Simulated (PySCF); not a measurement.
# C₅H₄F₂ (SMILES C#C/C(=C\F)CF): what the fields show

Input file:

```
{"job": {"kind": "nmr", "xc": "PBE0", "basis": "pcSseg-1", "pop": false}, "charge": 0, "multiplicity": 1}
C     -1.009600     2.249500     0.200800
C     -0.448700     1.192400     0.109800
C      0.217400    -0.051200     0.000700
C      1.544100    -0.165200     0.022000
F      2.352400     0.893300     0.148800
C     -0.673700    -1.254200    -0.147600
F      0.049600    -2.411700    -0.249500
H     -1.492200     3.177500     0.280400
H      2.082100    -1.097500    -0.058900
H     -1.332700    -1.358500     0.723200
H     -1.283200    -1.171800    -1.055900
```

Run with:

```sh
OMP_NUM_THREADS=1 python probes_run.py task.json out
```

Geometry: GFN2-xTB, NEB image 0 of 0 to 8.

The calculation used PySCF, PBE0/pcSseg-1, SCF density, gas phase, non-relativistic.

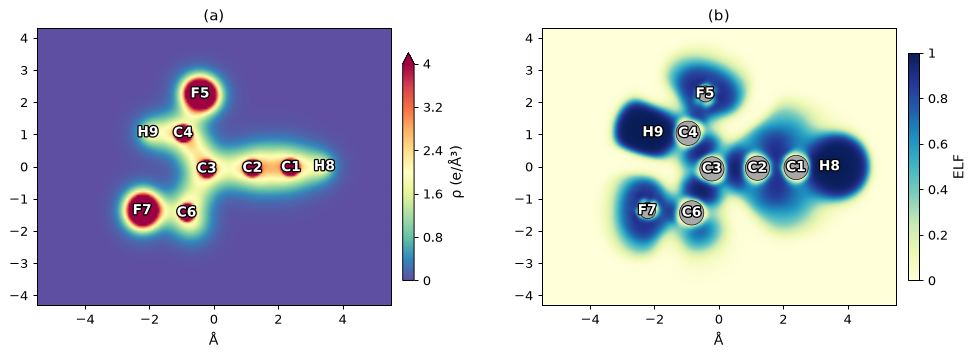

Figure 1. (a) electron density; (b) ELF on the plane of atoms C3, C6 and F7. Grey discs cover the atomic cores in the ELF map.

What do the fields say about this system?

Answer. The section cuts through C, F and H sites. C–C (1.20 Å): ρ at the midpoint is about 2.7 e/Å³; the ELF peaks at about 0.85 between the atoms: a multiple bond. C–F (1.34 Å): ρ is about 2.3 e/Å³ halfway; the ELF peaks at about 0.85 between the atoms, as expected for a shared but strongly polarised pair. C–H (1.05 Å): the density is about 2.2 e/Å³ at the midpoint; the ELF climbs to about 1 towards the hydrogen, as it does in any bond to H: a covalent bond by its length. C–C (1.33 Å): ρ is about 2.3 e/Å³ halfway; the ELF peaks at about 0.95 between the atoms: a short, multiple covalent bond. The ELF also peaks beside F7 and F5, away from the bonds: lone-pair regions.

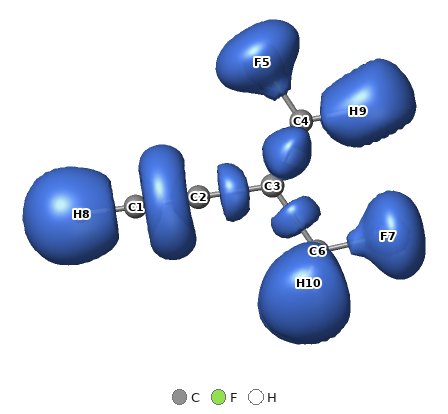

Figure 2. Isosurface of the ELF at 0.75 (blue), seen across its widest extent. Only the valence region is drawn (cores and ρ < 0.01 e/Å³ removed).

Where are the electrons localised?

Answer. The ELF exceeds this value in four regions between bonded C–C atoms (shared pairs), four regions around hydrogen nuclei and two regions on F in which the atom's valence shell and bonds are merged.

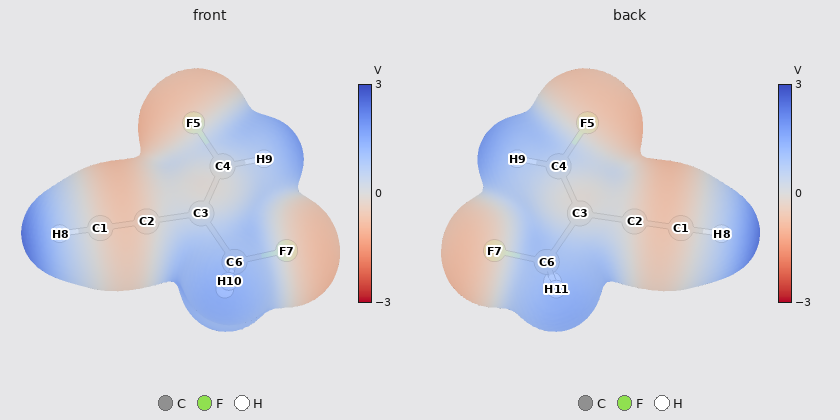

Figure 3. The molecular electrostatic potential painted on the density surface at 0.004 e/bohr³, seen from the front and from behind; red is negative and blue positive.

Where is the surface potential most negative and most positive?

Answer. The most negative region (about −0.9 V) lies over F5, the most positive (about +2.3 V) over H8.

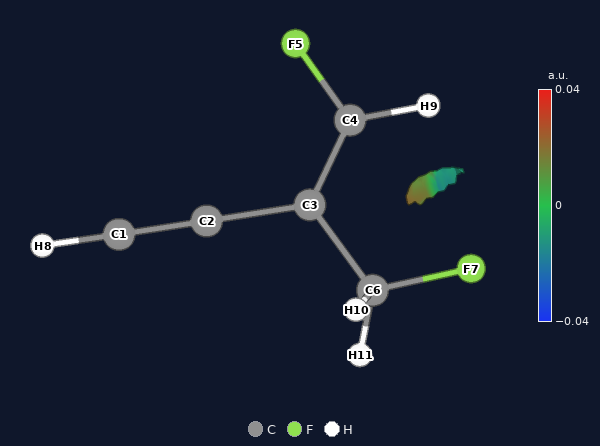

Figure 4. Non-covalent interaction (NCI) plot: the surface where the reduced density gradient is 0.6, for densities under 0.05 a.u., coloured by sign(λ₂)ρ; seen at a tilt.

Which non-covalent interactions does the plot reveal?

Answer. Between C4 and H9 on one side and F7 and C6 on the other: a weak contact, attractive (blue-green) on one side and crowded (olive to red) on the other.

The PBE0/pcSseg-1 NMR shielding run behind this (11 atoms in its input) needed 16 s (wall time) on one thread of Intel Xeon Platinum 8488C, with a peak memory of 0.67 GiB. The host was shared with other jobs.
